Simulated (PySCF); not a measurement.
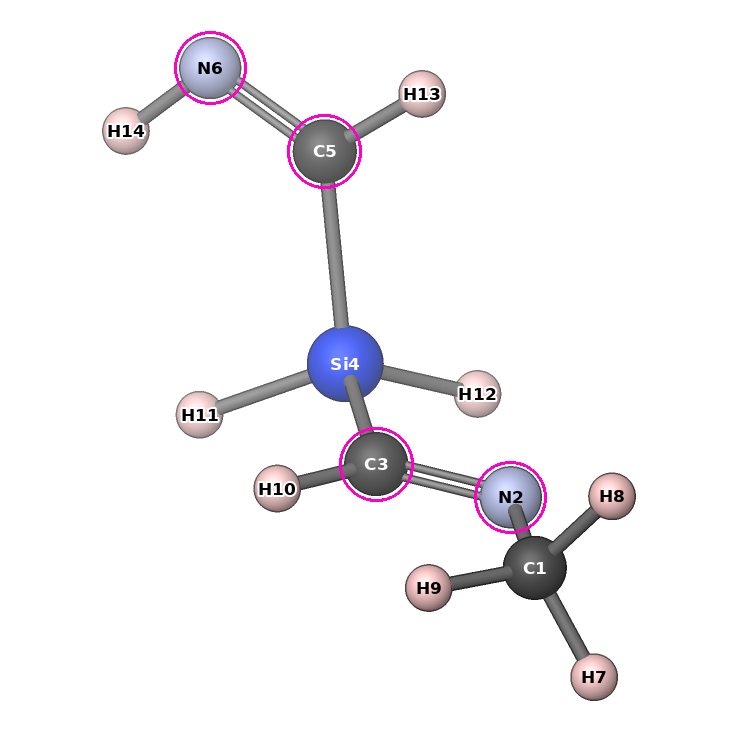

Atoms fade into the background with distance from the viewer. Circles mark the stereogenic atoms. Computed geometry: PBE0-D3(BJ)/def2-SVP optimisation. No frequency run is at hand to confirm it as a minimum.

What are the Cahn–Ingold–Prelog descriptors?

Answer. N2=C3: E; C5=N6: Z.

Write the isomeric SMILES.

Answer. [H]/N=C\[SiH2]/C=N/C

The PBE0-D3(BJ)/def2-SVP geometry optimisation behind this (14 atoms in its input) needed 24 s (wall time) on one thread of Arm Neoverse V2, with a peak memory of 0.52 GiB. The host was shared, so the time is rough.
